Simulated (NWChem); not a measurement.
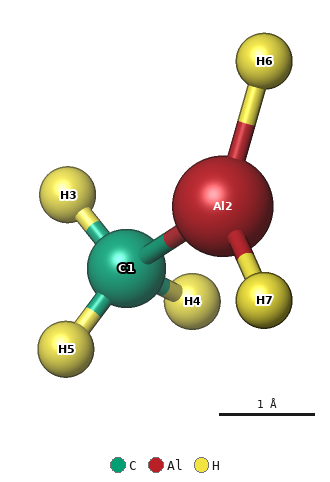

Figure 1. The structure as given in the input (ball-and-stick view, seen at an oblique angle; atoms are numbered from 1 in the order of the input). Sticks mark near contacts.

Single-point calculation of CH5Al

System: CH5Al.
Method: BLYP/3-21G, RKS, dispersion D3(BJ) (NWChem 7.3.0).

Input:
```
start run
memory total 2200 mb

geometry units angstroms noautosym nocenter noautoz
 C       -0.457230      -0.685900      -0.348960
 Al       0.554170       0.788000       0.431240
 H       -1.071830      -1.209900       0.387340
 H       -1.143130      -0.296700      -1.111660
 H        0.184670      -1.415800      -0.849060
 H        0.007270       1.559000       1.709940
 H        1.926070       1.261300      -0.218860
end

basis spherical bse
 C library 3-21G
 Al library 3-21G
 H library 3-21G
end

dft
 xc becke88 lyp
 disp vdw 4
 grid fine
 convergence energy 1e-08
 iterations 100
 mulliken
 print low
end

task dft
```

Hardware: 1 thread of AMD EPYC (Zen 4), 16 GiB of memory available, shared host.

Run as:
```bash
nwchem run.nw > run.out
```

Output:
```
Northwest Computational Chemistry Package (NWChem) 7.3.0
             --------------------------------------------------------

           Job information
           ---------------

    nwchem branch   = 7.3.0
    use scalapack   = T
    input           = run.nw
    prefix          = run.
    data base       = ./run.db
    status          = startup
    nproc           =        1

           Memory information
           ------------------

    heap     =     72089600 doubles =      550.0 Mbytes
    stack    =     72089597 doubles =      550.0 Mbytes
    global   =    144179200 doubles =     1100.0 Mbytes (distinct from heap & stack)
    total    =    288358397 doubles =     2200.0 Mbytes
    verify   = yes
    hardfail = no

           Directory information
           ---------------------

  0 permanent = .
  0 scratch   = .

                                NWChem Input Module
                                -------------------

 Scaling coordinates for geometry "geometry" by  1.889725989
 (inverse scale =  0.529177249)

                             Geometry "geometry" -> ""
                             -------------------------

 Output coordinates in angstroms (scale by  1.889725989 to convert to a.u.)

  No.       Tag          Charge          X              Y              Z
 ---- ---------------- ---------- -------------- -------------- --------------
    1 C                    6.0000    -0.45723000    -0.68590000    -0.34896000
    2 Al                  13.0000     0.55417000     0.78800000     0.43124000
    3 H                    1.0000    -1.07183000    -1.20990000     0.38734000
    4 H                    1.0000    -1.14313000    -0.29670000    -1.11166000
    5 H                    1.0000     0.18467000    -1.41580000    -0.84906000
    6 H                    1.0000     0.00727000     1.55900000     1.70994000
    7 H                    1.0000     1.92607000     1.26130000    -0.21886000

      Atomic Mass
      -----------

      C                 12.000000
      Al                26.981540
      H                  1.007825

 Effective nuclear repulsion energy (a.u.)      50.6184553931

            Nuclear Dipole moment (a.u.)
            ----------------------------
        X                 Y               Z
 ---------------- ---------------- ----------------
     8.2465374470    11.3884336702     6.4818735244

            XYZ format geometry
            -------------------
     7
 geometry
 C                    -0.45723000    -0.68590000    -0.34896000
 Al                    0.55417000     0.78800000     0.43124000
 H                    -1.07183000    -1.20990000     0.38734000
 H                    -1.14313000    -0.29670000    -1.11166000
 H                     0.18467000    -1.41580000    -0.84906000
 H                     0.00727000     1.55900000     1.70994000
 H                     1.92607000     1.26130000    -0.21886000

 ==============================================================================
                                internuclear distances
 ------------------------------------------------------------------------------
       center one      |      center two      | atomic units |  angstroms
 ------------------------------------------------------------------------------
    2 Al               |   1 C                |     3.68570  |     1.95039
    3 H                |   1 C                |     2.06530  |     1.09291
    4 H                |   1 C                |     2.07323  |     1.09711
    5 H                |   1 C                |     2.06568  |     1.09311
    6 H                |   2 Al               |     3.00497  |     1.59016
    7 H                |   2 Al               |     3.00505  |     1.59021
 ------------------------------------------------------------------------------
                         number of included internuclear distances:          6
 ==============================================================================

 ==============================================================================
                                 internuclear angles
 ------------------------------------------------------------------------------
        center 1       |       center 2       |       center 3       |  degrees
 ------------------------------------------------------------------------------
    2 Al               |   1 C                |   3 H                |   112.61
    2 Al               |   1 C                |   4 H                |   109.52
    2 Al               |   1 C                |   5 H                |   112.53
    3 H                |   1 C                |   4 H                |   106.67
    3 H                |   1 C                |   5 H                |   108.56
    4 H                |   1 C                |   5 H                |   106.62
    1 C                |   2 Al               |   6 H                |   120.65
    1 C                |   2 Al               |   7 H                |   120.58
    6 H                |   2 Al               |   7 H                |   118.76
 ------------------------------------------------------------------------------
                            number of included internuclear angles:          9
 ==============================================================================

                      Basis "ao basis" -> "" (spherical)
                      -----
  [basis functions not shown]

 Summary of "ao basis" -> "" (spherical)
 ------------------------------------------------------------------------------
       Tag                 Description            Shells   Functions and Types
 ---------------- ------------------------------  ------  ---------------------
 C                           3-21G                   5        9   3s2p
 Al                          3-21G                   7       13   4s3p
 H                           3-21G                   2        2   2s

                                 NWChem DFT Module
                                 -----------------

  Caching 1-el integrals
   Time after variat. SCF:      0.1

     ---------------------------------------------
      Total Density - Mulliken Population Analysis
     ---------------------------------------------

    Atom       Charge   Shell Charges
 -----------   ------   -------------------------------------------------------
    1 C    6     7.32   1.99  0.40  1.67  1.21  2.06
    2 Al  13    12.04   2.00  1.98  5.87  0.68  0.79  0.43  0.28
    3 H    1     0.72   0.41  0.31
    4 H    1     0.71   0.40  0.31
    5 H    1     0.72   0.41  0.31
    6 H    1     1.25   0.40  0.84
    7 H    1     1.25   0.40  0.84
   Time prior to 1st pass:      0.1

           Memory utilization after 1st SCF pass:
           Heap Space remaining (MW):       36.85            36849456
          Stack Space remaining (MW):       72.09            72089212

   convergence    iter        energy       DeltaE   RMS-Dens  Diis-err    time
 ---------------- ----- ----------------- --------- --------- ---------  ------
 d= 0,ls=0.0,diis     1   -281.9021953020 -3.33D+02  1.63D-02  1.93D-01     0.3
 d= 0,ls=0.0,diis     2   -281.9149687796 -1.28D-02  1.00D-02  6.16D-02     0.5
 d= 0,ls=0.0,diis     3   -281.9179180371 -2.95D-03  4.41D-03  4.37D-02     0.7
 d= 0,ls=0.0,diis     4   -281.9237600655 -5.84D-03  4.70D-04  7.45D-05     0.9
 d= 0,ls=0.0,diis     5   -281.9237790143 -1.89D-05  8.55D-05  4.96D-06     1.1
  Resetting Diis
 d= 0,ls=0.0,diis     6   -281.9237800189 -1.00D-06  9.49D-06  2.98D-08     1.2
 d= 0,ls=0.0,diis     7   -281.9237800268 -7.86D-09  2.12D-06  6.45D-10     1.4

         Total DFT energy =     -281.923780026775
      One electron energy =     -489.836790277991
           Coulomb energy =      183.118336439282
    Exchange-Corr. energy =      -25.817053673409
 Nuclear repulsion energy =       50.618455393081

    Dispersion correction =       -0.006727907737

 Numeric. integr. density =       24.000000000983

     Total iterative time =      1.4s

     ---------------------------------------------
      Total Density - Mulliken Population Analysis
     ---------------------------------------------

    Atom       Charge   Shell Charges
 -----------   ------   -------------------------------------------------------
    1 C    6     6.93   1.99  0.36  1.67  1.17  1.75
    2 Al  13    12.34   2.00  1.98  5.86  0.71  1.08  0.39  0.32
    3 H    1     0.80   0.47  0.33
    4 H    1     0.80   0.46  0.34
    5 H    1     0.80   0.47  0.33
    6 H    1     1.17   0.42  0.75
    7 H    1     1.17   0.42  0.75

     -------------------------------------------
      Total Density - Lowdin Population Analysis
     -------------------------------------------

    Atom       Charge   Shell Charges
 -----------   ------   -------------------------------------------------------
    1 C    6     6.55   1.97  0.43  1.57  0.63  1.95
    2 Al  13    12.57   2.00  1.97  5.81  0.61  1.13  0.46  0.61
    3 H    1     0.88   0.46  0.43
    4 H    1     0.88   0.45  0.43
    5 H    1     0.88   0.46  0.43
    6 H    1     1.12   0.44  0.68
    7 H    1     1.12   0.44  0.68

 Task  times  cpu:        1.4s     wall:        1.4s
 Total times  cpu:        1.4s     wall:        1.4s
```

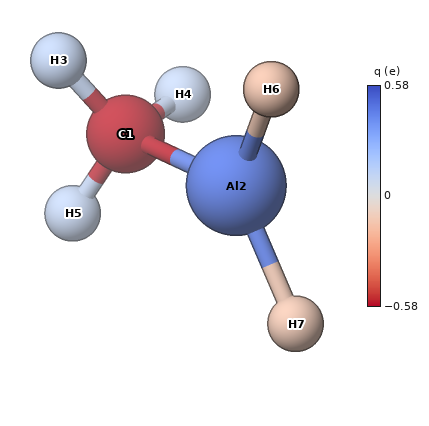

Figure 2. Löwdin charges, as the colour of each atom (ball-and-stick view, seen at a tilt; atoms are numbered from 1 in the order of the input). By element: C −0.55, Al +0.43 and H −0.12 to +0.12 e.

Key numbers:

- outcome: converged
- total energy: −281.923780 hartree
- dispersion energy: −0.006728 hartree
- wall time: 2 s
- peak memory: 0.12 GiB
